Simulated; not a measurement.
AlSiH4OBrClF: several calculations on one system

Part 1: Relaxation

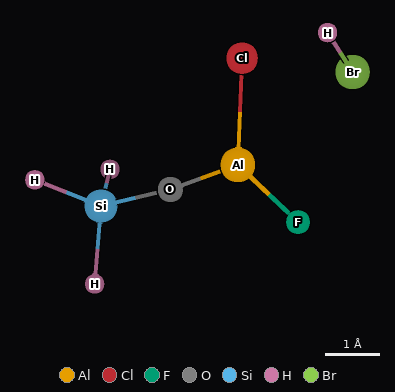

Starting structure of AlSiH4OBrClF. The picture is a ball-and-stick view, seen from a free direction.

The run was meant to prepare an end point of a later path (reaction) calculation, from a guessed geometry; whether the relaxed structure still is that end point isn't judged here.

The calculation used RKS B3LYP/def2-SVP.

The input:
```yaml
crystal:
  periodic: [false, false, false]
  atoms:
    - { symbol: Al, position_ang: [0.229652, -0.322875, 0.15291] }
    - { symbol: Cl, position_ang: [0.667408, -0.30242, 2.300787] }
    - { symbol: F, position_ang: [1.501943, -0.024831, -0.856744] }
    - { symbol: O, position_ang: [-1.259239, -0.825967, -0.417819] }
    - { symbol: Si, position_ang: [-2.783815, -1.328144, -0.836867] }
    - { symbol: H, position_ang: [-3.136423, -2.560117, -0.070967] }
    - { symbol: H, position_ang: [-3.772505, -0.25605, -0.525836] }
    - { symbol: H, position_ang: [-2.827622, -1.634931, -2.294819] }
    - { symbol: Br, position_ang: [-0.401222, 3.116944, 1.033282] }
    - { symbol: H, position_ang: [0.131523, 2.205392, 2.105973] }
basis:
  gaussian: { orbitals: def2-SVP }
hamiltonian:
  xc: b3lyp
relax:
  f_tol: 0.03
  max_steps: 50
output:
  orbitals: {}
```

Launched with:
```bash
dft run input.yaml --threads 4 --pin off --max-ram 5120MiB --backend cpu --events-out ev --progress --plain --runs-dir out
```

Question: Where does the relaxation end?

Answer: The atom that moves furthest after the best rigid fit is Br9 (0.68 Å). By element the largest moves are Br 0.68 Å, Cl 0.24 Å, Al 0.21 Å, O 0.18 Å, F 0.17 Å, H 0.17 Å. Some distances before and after: Al1–Br9 3.606 → 2.782 Å, Al1–Cl2 2.192 → 2.113 Å, Br9–H10 1.505 → 1.434 Å, Al1–O4 1.672 → 1.686 Å. New bonds form, among them: Al1–Br9 (3.61 → 2.78 Å). Bond angles that change, for instance: Al1–O4–Si5 174.7° → 178.5°, F3–Al1–O4 122.1° → 119.2°. After 8 accepted moves (9 points after the start) the energy has fallen by 0.250 eV. Largest force component: 1.2 eV/Å at the start, 0.019 eV/Å at the end. The line search rejected the trial step at point 4 of the run, counted from 0.

Final geometry:

```xyz
10

Al    0.2054   -0.1588    0.2766
Cl    0.7873   -0.5146    2.2760
F     1.4296    0.1237   -0.8118
O    -1.2863   -0.7077   -0.2864
Si   -2.7545   -1.2580   -0.7986
H    -3.1298   -2.5040   -0.0689
H    -3.8024   -0.2238   -0.5470
H    -2.7204   -1.5486   -2.2613
Br   -0.4387    2.5075    0.7381
H     0.0597    2.3513    2.0733
```

After the run, drawn alike:

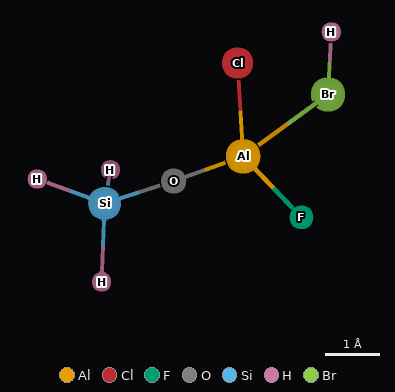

Limits of the set-up: the start holds two separate molecules, 2.6 Å apart at their closest, whose relative position is a soft coordinate and is computed without a dispersion correction.

Part 2: Relaxation

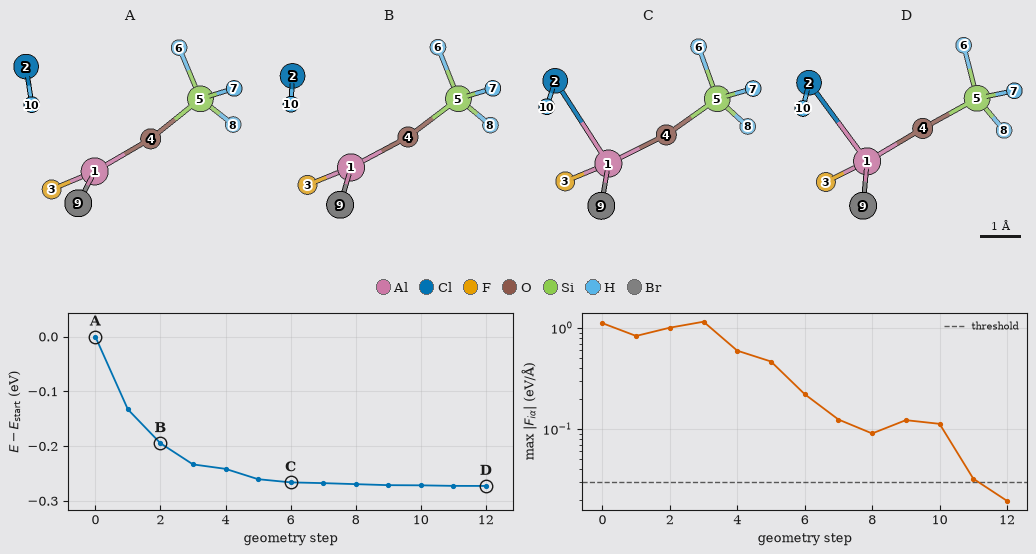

Frames of a relaxation of AlSiH4OBrClF, marked on the history of the run. Style: ball-and-stick. Shown at a tilt.

The run was meant to prepare an end point of a later path (reaction) calculation, from a guessed geometry; whether the relaxed structure still is that end point isn't judged here.

The calculation used RKS B3LYP/def2-SVP.

Input file:
```yaml
crystal:
  periodic: [false, false, false]
  atoms:
    - { symbol: Al, position_ang: [0.038744, 0.515276, -0.422068] }
    - { symbol: Cl, position_ang: [0.157429, -0.003176, 2.959295] }
    - { symbol: F, position_ang: [1.525728, -0.09458, -0.821267] }
    - { symbol: O, position_ang: [-1.384069, -0.314516, -0.71735] }
    - { symbol: Si, position_ang: [-2.715953, -1.301479, -0.83842] }
    - { symbol: H, position_ang: [-2.556339, -2.480963, 0.061104] }
    - { symbol: H, position_ang: [-3.937908, -0.544376, -0.444013] }
    - { symbol: H, position_ang: [-2.860636, -1.769231, -2.245994] }
    - { symbol: Br, position_ang: [-0.005873, 2.752881, 0.359866] }
    - { symbol: H, position_ang: [0.088578, 1.307164, 2.698747] }
basis:
  gaussian: { orbitals: def2-SVP }
hamiltonian:
  xc: b3lyp
relax:
  f_tol: 0.03
  max_steps: 50
```

Launched with:
```bash
dft run input.yaml --threads 4 --pin off --max-ram 5120MiB --backend cpu --events-out ev --progress --plain --runs-dir out
```

### Describe the path.

Cl2 moves most after the best rigid fit: 0.52 Å. By element the largest moves are Cl 0.52 Å, Al 0.33 Å, O 0.31 Å, F 0.26 Å, H 0.21 Å, Br 0.21 Å. Some distances before and after: Al1–Cl2 3.423 → 2.607 Å, Al1–Br9 2.371 → 2.277 Å, Cl2–H10 1.338 → 1.301 Å, Al1–O4 1.673 → 1.686 Å. New bonds form, among them: Al1–Cl2 (3.42 → 2.61 Å). Among the angles between lasting bonds that change: Al1–O4–Si5 171.4° → 176.1°, F3–Al1–O4 122.6° → 119.5°. Over 12 geometry steps the energy falls by 0.273 eV. Largest force component: 1.1 eV/Å at the start, 0.019 eV/Å at the end. Cost: 46 s on 4 threads of Arm Neoverse V2 (shared host), peak memory 0.38 GiB. From step 0 to 2: Cl2 moves most (0.38 Å), energy −0.195 eV. From step 2 to 6: Cl2 moves most (0.17 Å), energy −0.071 eV. From step 6 to 12: O4 moves most (0.18 Å), energy −0.007 eV.

Limits of the set-up: the start holds two separate molecules, 2.8 Å apart at their closest, whose relative position is a soft coordinate and is computed without a dispersion correction.

Part 3: Path

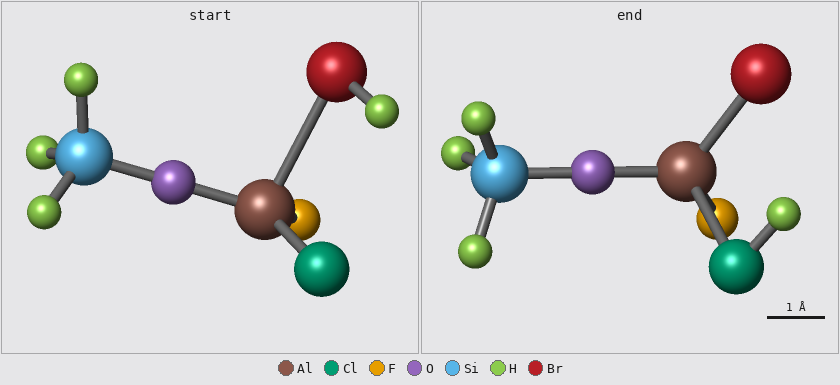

The two relaxed end points of a path for AlSiH$_{4}$OBrClF. Style: ball-and-stick. Shown at a tilt.

All numbers below come from RKS B3LYP/def2-SVP.

Settings: 5 movable images; climbing image; force threshold 0.03 eV/Å; iteration limit 60.

Start:
```xyz
10

Al    0.2052   -0.1580    0.2775
Cl    0.7859   -0.5129    2.2775
F     1.4300    0.1249   -0.8101
O    -1.2858   -0.7079   -0.2863
Si   -2.7533   -1.2592   -0.7994
H    -3.1284   -2.5051   -0.0696
H    -3.8020   -0.2254   -0.5489
H    -2.7180   -1.5502   -2.2620
Br   -0.4407    2.5081    0.7378
H     0.0568    2.3526    2.0734
```

End:
```xyz
10

Al   -0.0096    0.4989   -0.1199
Cl    0.3335   -0.0127    2.4130
F     1.4497   -0.1025   -0.6434
O    -1.4204   -0.3768   -0.4091
Si   -2.7521   -1.2791   -0.7814
H    -2.7566   -2.5393    0.0193
H    -3.9943   -0.5128   -0.4715
H    -2.7554   -1.6322   -2.2307
Br   -0.1150    2.7524    0.1927
H     0.3698    1.2712    2.6209
```

> What barrier does the band find between them, and by what path?

The highest point, image 4, lies 22.9 kJ/mol above the start and 23.7 kJ/mol above the end; the end is at −0.8 kJ/mol relative to the start. A hydrogen atom shifts from one atom to another. Breaking: Br9–H10 (1.43 → 1.69 at the top → 2.89 Å). Forming: Cl2–H10 (2.96 → 1.63 at the top → 1.30 Å). The band converged in 31 iterations. The largest component of the band force went from 2.4 to 0.029 eV/Å. The climbing image converged on the top of the path. Its vibrational analysis gives one imaginary mode (484i cm⁻¹), as a transition state must have.

Energies of the converged images:

```json
{"image": "0", "path (Å)": "0.00", "E (kJ/mol)": "0.0"}
{"image": "1", "path (Å)": "0.37", "E (kJ/mol)": "0.4"}
{"image": "2", "path (Å)": "0.74", "E (kJ/mol)": "2.9"}
{"image": "3", "path (Å)": "1.10", "E (kJ/mol)": "10.7"}
{"image": "4", "path (Å)": "1.47", "E (kJ/mol)": "22.9"}
{"image": "5", "path (Å)": "2.00", "E (kJ/mol)": "3.9"}
{"image": "6", "path (Å)": "2.53", "E (kJ/mol)": "-0.8"}
```

The geometry at the top of the path:

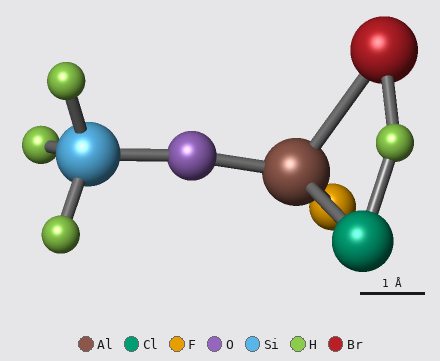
